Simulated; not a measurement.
**Molecular dynamics, with input and output: CH8OSSi2 (part 1 of 5)**

System: CH8OSSi2.
Method: RKS BHLYP-D4/def2-SVP.

It belongs to a series of runs on one base structure; here: dynamics from the highest image of the converged band. Figures and captions count atoms from 1; the log counts them from 0 in places.

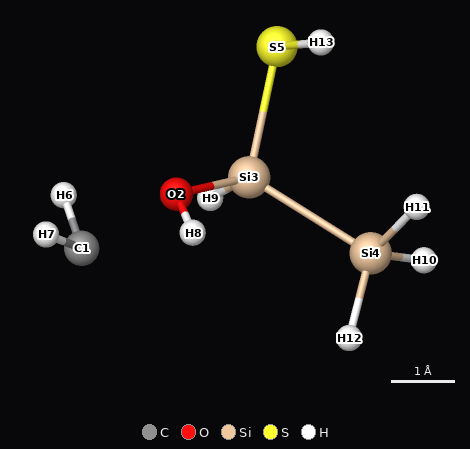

Figure 1. The input geometry (ball-and-stick view, seen at a tilt; atoms are numbered from 1 in the order of the input). Bond lengths as drawn: C–H 1.10 Å, H–O 0.96 Å, H–S 1.34 Å, H–Si 1.47 to 1.48 Å, O–Si 1.71 Å, Si–Si 2.34 Å and S–Si 2.13 Å.

### Input file
```yaml
crystal:
  periodic: [false, false, false]
  atoms:
    - { symbol: C, position_ang: [-1.3863, 1.498769, 1.756923] }
    - { symbol: O, position_ang: [-0.016251, 0.377798, 1.221156] }
    - { symbol: Si, position_ang: [0.254245, 0.438813, -0.463907] }
    - { symbol: Si, position_ang: [-0.211919, -1.67294, -1.36627] }
    - { symbol: S, position_ang: [2.281707, 0.974703, -0.847419] }
    - { symbol: H, position_ang: [-0.833979, 2.410808, 1.468972] }
    - { symbol: H, position_ang: [-1.114241, 1.39701, 2.822121] }
    - { symbol: H, position_ang: [-0.350234, -0.453717, 1.557362] }
    - { symbol: H, position_ang: [-0.534582, 1.551004, -1.007546] }
    - { symbol: H, position_ang: [-0.374833, -1.54699, -2.831515] }
    - { symbol: H, position_ang: [0.93282, -2.567258, -1.067745] }
    - { symbol: H, position_ang: [-1.438701, -2.245957, -0.7635] }
    - { symbol: H, position_ang: [2.812467, -0.196742, -0.463831] }
basis:
  gaussian: { orbitals: def2-SVP }
hamiltonian:
  xc: { name: BHLYP }
  dispersion: d4
md:
  timestep: 0.5
  n_steps: 175
  ensemble: nve
  temperature: 100.0
  initial_velocities: maxwell_boltzmann
  seed: 10527
```

Run on 2 threads of Intel Xeon (Sapphire Rapids), 16 GiB of memory available, shared host.

Run as:
```bash
dft run input.yaml --threads 2 --pin off --max-ram 3072MiB --backend cpu --events-out ev --progress --plain --runs-dir out
```

### Output
```
Engine: dft, x86_64-unknown-linux-gnu
Functional definition: BHLYP
  parameter a = 0.5
  exchange = (1 - a)*b88_x + a*exact_x
  correlation = lyp_c
1263 factors; integrals over basis functions are off by at most 4.7e-4 eV
mean field evaluation 1: about -29786.8512 eV, gradient 3.5e1 eV
mean field evaluation 2: about -29787.6171 eV, gradient 3.3e1 eV
mean field evaluation 4: about -29789.7073 eV, gradient 1.5e0 eV
mean field evaluation 8: about -29789.7452 eV, gradient 6.4e-2 eV
mean field evaluation 16: about -29789.7452 eV, gradient 7.7e-5 eV
mean field -29789.74524351 eV, -1094.7529454845 hartree, gradient 1.8e-5 eV, S^2 0.000000; 0 other end points of the search recorded, 0 dependent functions left out
the calculation of the forces begins
reference -29789.74543650 eV, -1094.7529525769 hartree; 33, 33 occupied and 89, 89 virtual orbitals, 1263 factors
md step     0: t =     0.00 fs  T =   100.0 K  F+E_penalty+E_count = -29790.18027858 eV  E_kin = 0.142186 eV  conserved = -29790.03809258 eV  (29 SCF iters)
these checks for a lower state are left out or cut short: starts, cluster_reference, orbital_swaps, neighbouring_geometries, increment
1263 factors; integrals over basis functions are off by at most 4.7e-4 eV
mean field -29789.74140560 eV, -1094.7528044437 hartree, gradient 1.5e-5 eV, S^2 0.000000; 0 other end points of the search recorded, 0 dependent functions left out
the calculation of the forces begins
reference -29789.74159854 eV, -1094.7528115344 hartree; 33, 33 occupied and 89, 89 virtual orbitals, 1263 factors
md step     1: t =     0.50 fs  T =    97.4 K  F+E_penalty+E_count = -29790.17646361 eV  E_kin = 0.138480 eV  conserved = -29790.03798406 eV  (28 SCF iters)
[... from here on the SCF iterations and repeated set-up lines of each step are left out, up to the last step ...]
md step     2: t =     1.00 fs  T =    90.9 K  F+E_penalty+E_count = -29790.16704464 eV  E_kin = 0.129277 eV  conserved = -29790.03776746 eV  (28 SCF iters)
md step     3: t =     1.50 fs  T =    82.9 K  F+E_penalty+E_count = -29790.15537444 eV  E_kin = 0.117834 eV  conserved = -29790.03754002 eV  (27 SCF iters)
md step     4: t =     2.00 fs  T =    75.7 K  F+E_penalty+E_count = -29790.14501929 eV  E_kin = 0.107634 eV  conserved = -29790.03738495 eV  (27 SCF iters)
md step     5: t =     2.50 fs  T =    71.1 K  F+E_penalty+E_count = -29790.13842878 eV  E_kin = 0.101079 eV  conserved = -29790.03734949 eV  (27 SCF iters)
md step     6: t =     3.00 fs  T =    69.4 K  F+E_penalty+E_count = -29790.13617432 eV  E_kin = 0.098738 eV  conserved = -29790.03743640 eV  (27 SCF iters)
md step     7: t =     3.50 fs  T =    69.8 K  F+E_penalty+E_count = -29790.13691422 eV  E_kin = 0.099313 eV  conserved = -29790.03760163 eV  (27 SCF iters)
md step     8: t =     4.00 fs  T =    70.6 K  F+E_penalty+E_count = -29790.13810759 eV  E_kin = 0.100344 eV  conserved = -29790.03776385 eV  (28 SCF iters)
md step     9: t =     4.50 fs  T =    70.0 K  F+E_penalty+E_count = -29790.13730366 eV  E_kin = 0.099471 eV  conserved = -29790.03783290 eV  (28 SCF iters)
md step    10: t =     5.00 fs  T =    67.3 K  F+E_penalty+E_count = -29790.13351821 eV  E_kin = 0.095756 eV  conserved = -29790.03776194 eV  (28 SCF iters)
md step    11: t =     5.50 fs  T =    63.5 K  F+E_penalty+E_count = -29790.12789910 eV  E_kin = 0.090305 eV  conserved = -29790.03759406 eV  (27 SCF iters)
md step    12: t =     6.00 fs  T =    60.2 K  F+E_penalty+E_count = -29790.12302115 eV  E_kin = 0.085569 eV  conserved = -29790.03745181 eV  (27 SCF iters)
md step    13: t =     6.50 fs  T =    58.8 K  F+E_penalty+E_count = -29790.12103032 eV  E_kin = 0.083582 eV  conserved = -29790.03744818 eV  (26 SCF iters)
md step    14: t =     7.00 fs  T =    59.3 K  F+E_penalty+E_count = -29790.12196368 eV  E_kin = 0.084374 eV  conserved = -29790.03758974 eV  (26 SCF iters)
md step    15: t =     7.50 fs  T =    60.4 K  F+E_penalty+E_count = -29790.12365292 eV  E_kin = 0.085882 eV  conserved = -29790.03777103 eV  (26 SCF iters)
md step    16: t =     8.00 fs  T =    60.1 K  F+E_penalty+E_count = -29790.12329053 eV  E_kin = 0.085425 eV  conserved = -29790.03786590 eV  (26 SCF iters)
md step    17: t =     8.50 fs  T =    57.3 K  F+E_penalty+E_count = -29790.11933715 eV  E_kin = 0.081517 eV  conserved = -29790.03781990 eV  (27 SCF iters)
md step    18: t =     9.00 fs  T =    52.6 K  F+E_penalty+E_count = -29790.11240301 eV  E_kin = 0.074736 eV  conserved = -29790.03766750 eV  (27 SCF iters)
md step    19: t =     9.50 fs  T =    47.3 K  F+E_penalty+E_count = -29790.10478485 eV  E_kin = 0.067297 eV  conserved = -29790.03748813 eV  (26 SCF iters)
md step    20: t =    10.00 fs  T =    43.5 K  F+E_penalty+E_count = -29790.09924735 eV  E_kin = 0.061887 eV  conserved = -29790.03736024 eV  (27 SCF iters)
md step    21: t =    10.50 fs  T =    42.5 K  F+E_penalty+E_count = -29790.09778827 eV  E_kin = 0.060457 eV  conserved = -29790.03733165 eV  (30 SCF iters)
md step    22: t =    11.00 fs  T =    44.6 K  F+E_penalty+E_count = -29790.10085968 eV  E_kin = 0.063448 eV  conserved = -29790.03741200 eV  (27 SCF iters)
md step    23: t =    11.50 fs  T =    49.0 K  F+E_penalty+E_count = -29790.10720809 eV  E_kin = 0.069636 eV  conserved = -29790.03757234 eV  (27 SCF iters)
md step    24: t =    12.00 fs  T =    53.9 K  F+E_penalty+E_count = -29790.11434631 eV  E_kin = 0.076597 eV  conserved = -29790.03774936 eV  (27 SCF iters)
md step    25: t =    12.50 fs  T =    57.5 K  F+E_penalty+E_count = -29790.11957121 eV  E_kin = 0.081711 eV  conserved = -29790.03786064 eV  (28 SCF iters)
md step    26: t =    13.00 fs  T =    58.7 K  F+E_penalty+E_count = -29790.12125023 eV  E_kin = 0.083410 eV  conserved = -29790.03783977 eV  (28 SCF iters)
md step    27: t =    13.50 fs  T =    57.7 K  F+E_penalty+E_count = -29790.11979976 eV  E_kin = 0.082111 eV  conserved = -29790.03768894 eV  (28 SCF iters)
md step    28: t =    14.00 fs  T =    56.3 K  F+E_penalty+E_count = -29790.11760096 eV  E_kin = 0.080101 eV  conserved = -29790.03750042 eV  (27 SCF iters)
md step    29: t =    14.50 fs  T =    56.4 K  F+E_penalty+E_count = -29790.11754828 eV  E_kin = 0.080136 eV  conserved = -29790.03741253 eV  (27 SCF iters)
md step    30: t =    15.00 fs  T =    58.7 K  F+E_penalty+E_count = -29790.12097135 eV  E_kin = 0.083469 eV  conserved = -29790.03750199 eV  (27 SCF iters)
md step    31: t =    15.50 fs  T =    62.4 K  F+E_penalty+E_count = -29790.12650215 eV  E_kin = 0.088788 eV  conserved = -29790.03771419 eV  (28 SCF iters)
md step    32: t =    16.00 fs  T =    65.4 K  F+E_penalty+E_count = -29790.13088979 eV  E_kin = 0.092983 eV  conserved = -29790.03790630 eV  (28 SCF iters)
md step    33: t =    16.50 fs  T =    65.5 K  F+E_penalty+E_count = -29790.13114245 eV  E_kin = 0.093184 eV  conserved = -29790.03795808 eV  (27 SCF iters)
md step    34: t =    17.00 fs  T =    62.3 K  F+E_penalty+E_count = -29790.12637684 eV  E_kin = 0.088532 eV  conserved = -29790.03784485 eV  (27 SCF iters)
md step    35: t =    17.50 fs  T =    56.7 K  F+E_penalty+E_count = -29790.11825543 eV  E_kin = 0.080625 eV  conserved = -29790.03762996 eV  (27 SCF iters)
md step    36: t =    18.00 fs  T =    51.1 K  F+E_penalty+E_count = -29790.11005848 eV  E_kin = 0.072645 eV  conserved = -29790.03741343 eV  (27 SCF iters)
md step    37: t =    18.50 fs  T =    47.7 K  F+E_penalty+E_count = -29790.10513917 eV  E_kin = 0.067855 eV  conserved = -29790.03728392 eV  (27 SCF iters)
md step    38: t =    19.00 fs  T =    48.0 K  F+E_penalty+E_count = -29790.10551829 eV  E_kin = 0.068227 eV  conserved = -29790.03729083 eV  (26 SCF iters)
md step    39: t =    19.50 fs  T =    51.8 K  F+E_penalty+E_count = -29790.11108454 eV  E_kin = 0.073650 eV  conserved = -29790.03743414 eV  (24 SCF iters)
md step    40: t =    20.00 fs  T =    57.6 K  F+E_penalty+E_count = -29790.11959684 eV  E_kin = 0.081934 eV  conserved = -29790.03766324 eV  (26 SCF iters)
md step    41: t =    20.50 fs  T =    63.0 K  F+E_penalty+E_count = -29790.12750449 eV  E_kin = 0.089618 eV  conserved = -29790.03788616 eV  (27 SCF iters)
md step    42: t =    21.00 fs  T =    65.7 K  F+E_penalty+E_count = -29790.13140237 eV  E_kin = 0.093403 eV  conserved = -29790.03799930 eV  (28 SCF iters)
md step    43: t =    21.50 fs  T =    64.5 K  F+E_penalty+E_count = -29790.12962808 eV  E_kin = 0.091689 eV  conserved = -29790.03793869 eV  (28 SCF iters)
md step    44: t =    22.00 fs  T =    60.1 K  F+E_penalty+E_count = -29790.12319739 eV  E_kin = 0.085465 eV  conserved = -29790.03773252 eV  (30 SCF iters)
md step    45: t =    22.50 fs  T =    54.7 K  F+E_penalty+E_count = -29790.11531520 eV  E_kin = 0.077810 eV  conserved = -29790.03750545 eV  (28 SCF iters)
md step    46: t =    23.00 fs  T =    50.7 K  F+E_penalty+E_count = -29790.10946736 eV  E_kin = 0.072067 eV  conserved = -29790.03740027 eV  (27 SCF iters)
md step    47: t =    23.50 fs  T =    49.1 K  F+E_penalty+E_count = -29790.10728428 eV  E_kin = 0.069817 eV  conserved = -29790.03746733 eV  (27 SCF iters)
md step    48: t =    24.00 fs  T =    49.3 K  F+E_penalty+E_count = -29790.10778583 eV  E_kin = 0.070158 eV  conserved = -29790.03762762 eV  (27 SCF iters)
md step    49: t =    24.50 fs  T =    49.8 K  F+E_penalty+E_count = -29790.10852882 eV  E_kin = 0.070778 eV  conserved = -29790.03775046 eV  (27 SCF iters)
md step    50: t =    25.00 fs  T =    49.1 K  F+E_penalty+E_count = -29790.10757150 eV  E_kin = 0.069816 eV  conserved = -29790.03775566 eV  (27 SCF iters)
md step    51: t =    25.50 fs  T =    47.2 K  F+E_penalty+E_count = -29790.10473513 eV  E_kin = 0.067082 eV  conserved = -29790.03765285 eV  (27 SCF iters)
md step    52: t =    26.00 fs  T =    45.0 K  F+E_penalty+E_count = -29790.10151919 eV  E_kin = 0.064008 eV  conserved = -29790.03751131 eV  (27 SCF iters)
md step    53: t =    26.50 fs  T =    44.1 K  F+E_penalty+E_count = -29790.10006807 eV  E_kin = 0.062659 eV  conserved = -29790.03740896 eV  (27 SCF iters)
md step    54: t =    27.00 fs  T =    45.4 K  F+E_penalty+E_count = -29790.10195471 eV  E_kin = 0.064557 eV  conserved = -29790.03739772 eV  (27 SCF iters)
md step    55: t =    27.50 fs  T =    49.1 K  F+E_penalty+E_count = -29790.10734443 eV  E_kin = 0.069855 eV  conserved = -29790.03748988 eV  (27 SCF iters)
md step    56: t =    28.00 fs  T =    54.2 K  F+E_penalty+E_count = -29790.11478236 eV  E_kin = 0.077123 eV  conserved = -29790.03765939 eV  (28 SCF iters)
md step    57: t =    28.50 fs  T =    58.9 K  F+E_penalty+E_count = -29790.12162760 eV  E_kin = 0.083784 eV  conserved = -29790.03784342 eV  (28 SCF iters)
md step    58: t =    29.00 fs  T =    61.3 K  F+E_penalty+E_count = -29790.12505750 eV  E_kin = 0.087099 eV  conserved = -29790.03795841 eV  (28 SCF iters)
md step    59: t =    29.50 fs  T =    60.1 K  F+E_penalty+E_count = -29790.12338055 eV  E_kin = 0.085449 eV  conserved = -29790.03793182 eV  (28 SCF iters)
md step    60: t =    30.00 fs  T =    55.8 K  F+E_penalty+E_count = -29790.11712644 eV  E_kin = 0.079375 eV  conserved = -29790.03775161 eV  (28 SCF iters)
md step    61: t =    30.50 fs  T =    50.4 K  F+E_penalty+E_count = -29790.10916262 eV  E_kin = 0.071661 eV  conserved = -29790.03750161 eV  (27 SCF iters)
md step    62: t =    31.00 fs  T =    46.4 K  F+E_penalty+E_count = -29790.10336563 eV  E_kin = 0.066036 eV  conserved = -29790.03732945 eV  (27 SCF iters)
md step    63: t =    31.50 fs  T =    45.7 K  F+E_penalty+E_count = -29790.10237744 eV  E_kin = 0.065033 eV  conserved = -29790.03734467 eV  (26 SCF iters)
md step    64: t =    32.00 fs  T =    48.1 K  F+E_penalty+E_count = -29790.10597734 eV  E_kin = 0.068450 eV  conserved = -29790.03752748 eV  (27 SCF iters)
md step    65: t =    32.50 fs  T =    51.8 K  F+E_penalty+E_count = -29790.11137797 eV  E_kin = 0.073632 eV  conserved = -29790.03774605 eV  (27 SCF iters)
md step    66: t =    33.00 fs  T =    54.4 K  F+E_penalty+E_count = -29790.11519058 eV  E_kin = 0.077326 eV  conserved = -29790.03786463 eV  (30 SCF iters)
md step    67: t =    33.50 fs  T =    54.6 K  F+E_penalty+E_count = -29790.11549757 eV  E_kin = 0.077665 eV  conserved = -29790.03783236 eV  (28 SCF iters)
md step    68: t =    34.00 fs  T =    52.7 K  F+E_penalty+E_count = -29790.11268838 eV  E_kin = 0.074997 eV  conserved = -29790.03769092 eV  (27 SCF iters)
md step    69: t =    34.50 fs  T =    50.2 K  F+E_penalty+E_count = -29790.10887994 eV  E_kin = 0.071354 eV  conserved = -29790.03752642 eV  (27 SCF iters)
md step    70: t =    35.00 fs  T =    48.7 K  F+E_penalty+E_count = -29790.10659784 eV  E_kin = 0.069178 eV  conserved = -29790.03741999 eV  (26 SCF iters)
md step    71: t =    35.50 fs  T =    49.3 K  F+E_penalty+E_count = -29790.10749093 eV  E_kin = 0.070071 eV  conserved = -29790.03741976 eV  (26 SCF iters)
md step    72: t =    36.00 fs  T =    52.1 K  F+E_penalty+E_count = -29790.11155411 eV  E_kin = 0.074024 eV  conserved = -29790.03753028 eV  (25 SCF iters)
md step    73: t =    36.50 fs  T =    55.8 K  F+E_penalty+E_count = -29790.11704979 eV  E_kin = 0.079337 eV  conserved = -29790.03771251 eV  (26 SCF iters)
md step    74: t =    37.00 fs  T =    58.6 K  F+E_penalty+E_count = -29790.12114710 eV  E_kin = 0.083258 eV  conserved = -29790.03788898 eV  (26 SCF iters)
md step    75: t =    37.50 fs  T =    58.5 K  F+E_penalty+E_count = -29790.12115925 eV  E_kin = 0.083193 eV  conserved = -29790.03796661 eV  (27 SCF iters)
md step    76: t =    38.00 fs  T =    54.9 K  F+E_penalty+E_count = -29790.11599133 eV  E_kin = 0.078110 eV  conserved = -29790.03788086 eV  (28 SCF iters)
md step    77: t =    38.50 fs  T =    48.8 K  F+E_penalty+E_count = -29790.10708159 eV  E_kin = 0.069430 eV  conserved = -29790.03765176 eV  (28 SCF iters)
md step    78: t =    39.00 fs  T =    42.6 K  F+E_penalty+E_count = -29790.09803002 eV  E_kin = 0.060632 eV  conserved = -29790.03739779 eV  (26 SCF iters)
md step    79: t =    39.50 fs  T =    39.0 K  F+E_penalty+E_count = -29790.09275363 eV  E_kin = 0.055482 eV  conserved = -29790.03727158 eV  (26 SCF iters)
md step    80: t =    40.00 fs  T =    39.3 K  F+E_penalty+E_count = -29790.09319593 eV  E_kin = 0.055852 eV  conserved = -29790.03734350 eV  (27 SCF iters)
md step    81: t =    40.50 fs  T =    42.7 K  F+E_penalty+E_count = -29790.09827646 eV  E_kin = 0.060729 eV  conserved = -29790.03754752 eV  (27 SCF iters)
md step    82: t =    41.00 fs  T =    47.2 K  F+E_penalty+E_count = -29790.10485996 eV  E_kin = 0.067115 eV  conserved = -29790.03774474 eV  (27 SCF iters)
md step    83: t =    41.50 fs  T =    50.6 K  F+E_penalty+E_count = -29790.10984171 eV  E_kin = 0.072009 eV  conserved = -29790.03783221 eV  (27 SCF iters)
md step    84: t =    42.00 fs  T =    52.0 K  F+E_penalty+E_count = -29790.11175222 eV  E_kin = 0.073957 eV  conserved = -29790.03779559 eV  (27 SCF iters)
md step    85: t =    42.50 fs  T =    51.6 K  F+E_penalty+E_count = -29790.11104508 eV  E_kin = 0.073356 eV  conserved = -29790.03768877 eV  (28 SCF iters)
md step    86: t =    43.00 fs  T =    50.5 K  F+E_penalty+E_count = -29790.10932218 eV  E_kin = 0.071740 eV  conserved = -29790.03758245 eV  (27 SCF iters)
md step    87: t =    43.50 fs  T =    49.7 K  F+E_penalty+E_count = -29790.10822743 eV  E_kin = 0.070696 eV  conserved = -29790.03753093 eV  (27 SCF iters)
md step    88: t =    44.00 fs  T =    49.9 K  F+E_penalty+E_count = -29790.10857122 eV  E_kin = 0.071014 eV  conserved = -29790.03755722 eV  (27 SCF iters)
md step    89: t =    44.50 fs  T =    50.8 K  F+E_penalty+E_count = -29790.10994965 eV  E_kin = 0.072300 eV  conserved = -29790.03765012 eV  (30 SCF iters)
md step    90: t =    45.00 fs  T =    51.5 K  F+E_penalty+E_count = -29790.11092633 eV  E_kin = 0.073161 eV  conserved = -29790.03776575 eV  (26 SCF iters)
md step    91: t =    45.50 fs  T =    50.6 K  F+E_penalty+E_count = -29790.10974682 eV  E_kin = 0.071911 eV  conserved = -29790.03783587 eV  (27 SCF iters)
md step    92: t =    46.00 fs  T =    47.6 K  F+E_penalty+E_count = -29790.10541256 eV  E_kin = 0.067617 eV  conserved = -29790.03779546 eV  (26 SCF iters)
md step    93: t =    46.50 fs  T =    42.9 K  F+E_penalty+E_count = -29790.09865948 eV  E_kin = 0.061031 eV  conserved = -29790.03762880 eV  (26 SCF iters)
md step    94: t =    47.00 fs  T =    38.5 K  F+E_penalty+E_count = -29790.09213526 eV  E_kin = 0.054728 eV  conserved = -29790.03740737 eV  (27 SCF iters)
md step    95: t =    47.50 fs  T =    36.6 K  F+E_penalty+E_count = -29790.08925584 eV  E_kin = 0.051987 eV  conserved = -29790.03726848 eV  (26 SCF iters)
md step    96: t =    48.00 fs  T =    38.5 K  F+E_penalty+E_count = -29790.09212403 eV  E_kin = 0.054804 eV  conserved = -29790.03732025 eV  (26 SCF iters)
md step    97: t =    48.50 fs  T =    43.9 K  F+E_penalty+E_count = -29790.09992938 eV  E_kin = 0.062382 eV  conserved = -29790.03754705 eV  (26 SCF iters)
md step    98: t =    49.00 fs  T =    50.2 K  F+E_penalty+E_count = -29790.10919099 eV  E_kin = 0.071376 eV  conserved = -29790.03781473 eV  (26 SCF iters)
md step    99: t =    49.50 fs  T =    54.7 K  F+E_penalty+E_count = -29790.11576164 eV  E_kin = 0.077787 eV  conserved = -29790.03797417 eV  (25 SCF iters)
md step   100: t =    50.00 fs  T =    55.7 K  F+E_penalty+E_count = -29790.11710291 eV  E_kin = 0.079146 eV  conserved = -29790.03795719 eV  (26 SCF iters)
md step   101: t =    50.50 fs  T =    53.2 K  F+E_penalty+E_count = -29790.11337519 eV  E_kin = 0.075578 eV  conserved = -29790.03779679 eV  (26 SCF iters)
md step   102: t =    51.00 fs  T =    48.8 K  F+E_penalty+E_count = -29790.10698960 eV  E_kin = 0.069406 eV  conserved = -29790.03758399 eV  (26 SCF iters)
md step   103: t =    51.50 fs  T =    44.9 K  F+E_penalty+E_count = -29790.10122406 eV  E_kin = 0.063810 eV  conserved = -29790.03741389 eV  (27 SCF iters)
md step   104: t =    52.00 fs  T =    43.2 K  F+E_penalty+E_count = -29790.09872741 eV  E_kin = 0.061377 eV  conserved = -29790.03735083 eV  (26 SCF iters)
```

The BHLYP-D4/def2-SVP dynamics run behind this (13 atoms in its input) took 8.5 min of wall time on 2 threads of Intel Xeon Platinum 8488C (Sapphire Rapids). The machine was shared, so the time is rough. The program was a development build.
